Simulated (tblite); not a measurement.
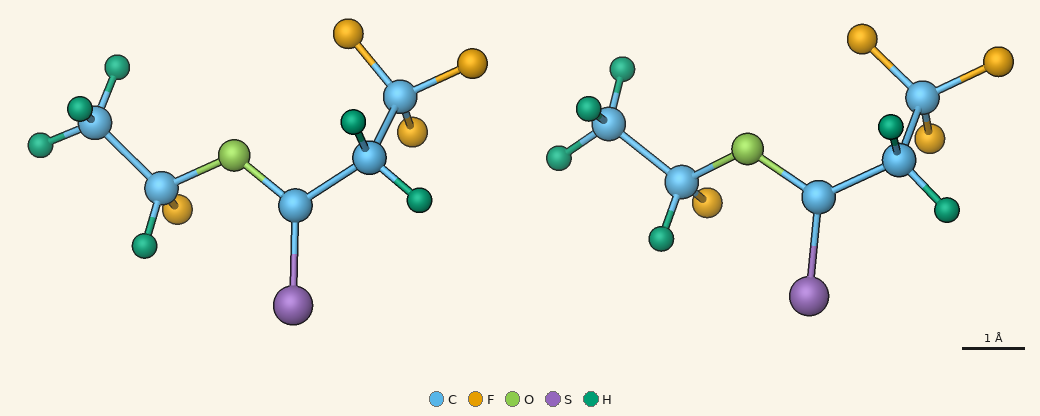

Two geometries of C5H6F4OS, drawn at one scale. One is the start of a relaxation, the other its converged end. A ball-and-stick model, seen at a tilt.

Theory: tblite 0.8.0, GFN2-xTB geometry optimisation, gas phase. 

> Which one is relaxed?

The left one is the relaxed one. The O atom moves most after the best rigid fit: 0.34 Å. Largest moves by element: O 0.34 Å, H 0.32 Å, S 0.24 Å, F 0.21 Å, C 0.17 Å. Near-neighbour distances that change, for instance: C–O 1.400 → 1.335 Å, C–F 1.399 → 1.335 Å, C–F 1.377 → 1.337 Å, C–H 1.126 → 1.090 Å. Bond angles that change, for instance: O–C–C 121.6° → 111.6°, O–C–S 116.7° → 126.1°, F–C–F 111.8° → 106.4°. After 46 geometry steps the energy has fallen by 15.8 kcal/mol. Cost: 0.51 s on 2 threads of Intel(R) Xeon(R) Platinum 8488C (shared host).
